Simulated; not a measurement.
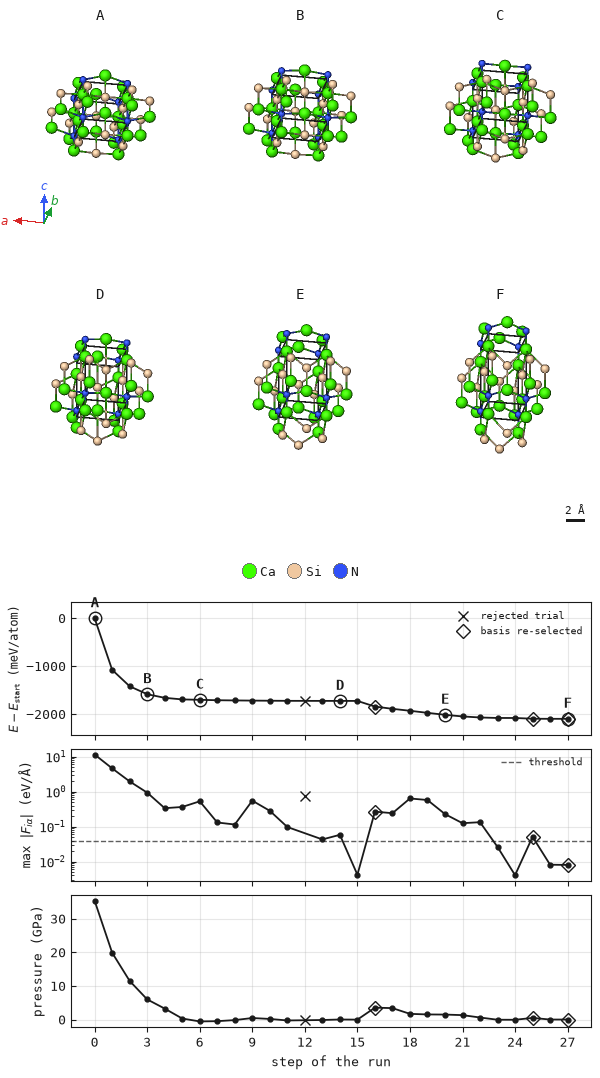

Frames of a relaxation of solid Ca3Si2N (a generated structure, set up in P4mm) (coarse preliminary run), marked on the history of the run. Style: ball-and-stick. Shown: the cell of the calculation, from a free direction.

The calculation used an electronic-structure code, DFT PBE, scalar-relativistic, plane waves, PAW. (plane-wave cutoff 420 eV; k-point mesh 4 × 4 × 4; occupations gaussian; smearing width 0.1 eV; no spin polarisation; cell and atoms relaxed; force threshold 0.04 eV/Å; at most 70 steps)

Describe the path.

Answer. After 23 accepted moves (27 points after the start) the energy has fallen by 2096 meV per atom. Largest force component: 12 eV/Å at the start, 0.008 eV/Å at the end. The pressure goes from 35.36 to 0.05 GPa. The line search rejected the trial step at point 12 of the run, counted from 0. At 3 points the geometry stayed and the basis and grid were re-selected for the new cell (energy shift of 118 meV per atom at most each time). The atom that moves furthest relative to the cell is a Ca atom (1.32 Å along +c). By element the largest moves are Ca 1.32 Å, Si 0.66 Å, N 0.34 Å. The volume changes by +30.1 %, with a = b 5.071 → 4.306 Å (−15.1 %), c 4.616 → 8.328 Å (+80.4 %). Some distances before and after: Ca–N 2.820 → 6.064 Å, Ca–Si 2.679 → 5.332 Å, Ca–Ca 3.262 → 5.613 Å, Ca–Si 1.937 → 2.996 Å. Near contacts open, among them: Ca–N (2.82 → 6.06 Å), Ca–Si (2.68 → 5.33 Å). Among the angles between lasting bonds that change: Si–Ca–Si 174.8° → 89.1°, Ca–Si–Ca 174.8° → 89.1°, Si–Ca–N 92.6° → 135.5°. The space group stays P4mm (No. 99). Cost: 5.4 min on 1 thread of Intel(R) Xeon(R) Processor @ 2.50GHz (Skylake/Cascade Lake), with other jobs on the host, peak memory 0.4 GiB. Energy changes below include the shifts from bases selected anew. From step 0 to 3: Ca and N atoms move most (0.29 Å), volume +24.1 %, energy −1582 meV per atom. From step 3 to 6: a Ca atom moves most (0.50 Å), volume +8.9 %, energy −117 meV per atom. From step 6 to 14: a Ca atom moves most (0.27 Å), volume −7.1 %, energy −22.8 meV per atom. From step 14 to 20: Ca atoms move most (0.19 Å), volume +3.2 %, energy −290 meV per atom. From step 20 to 27: Ca and N atoms move most (0.09 Å), volume +0.2 %, energy −83.7 meV per atom.

```tsv
step	E − E(0), meV/atom	largest force component, eV/Å	pressure, GPa	volume, Å³/atom	note
0	0.00	11.5024	35.36	19.786	
1	-1075.22	4.6288	19.91	21.539	
2	-1417.56	1.9583	11.52	22.984	
3	-1582.40	0.9355	6.04	24.557	
4	-1658.08	0.3362	3.30	25.429	
5	-1691.17	0.3645	0.35	26.766	
6	-1699.46	0.5291	-0.52	26.755	
7	-1708.07	0.1311	-0.44	26.659	
8	-1712.25	0.1148	-0.12	26.233	
9	-1715.80	0.5520	0.50	25.439	
10	-1718.45	0.2828	0.23	25.399	
11	-1720.87	0.0973	-0.23	25.450	
12	-1718.81	0.7585	-0.23	24.958	rejected
13	-1721.93	0.0430	-0.09	25.236	
14	-1722.29	0.0582	0.06	24.868	
15	-1722.42	0.0042	0.02	25.000	
16	-1840.24	0.2679	3.58	25.000	same geometry, new basis
17	-1887.38	0.2417	3.45	25.035	
18	-1927.98	0.6374	1.74	25.797	
19	-1971.22	0.5759	1.56	25.931	
20	-2012.18	0.2281	1.53	25.669	
21	-2045.97	0.1251	1.36	25.500	
22	-2067.90	0.1337	0.65	25.581	
23	-2077.90	0.0262	-0.01	25.614	
24	-2078.28	0.0041	-0.02	25.542	
25	-2093.89	0.0510	0.54	25.542	same geometry, new basis
26	-2095.82	0.0081	0.05	25.732	
27	-2095.92	0.0080	0.05	25.732	same geometry, new basis
```
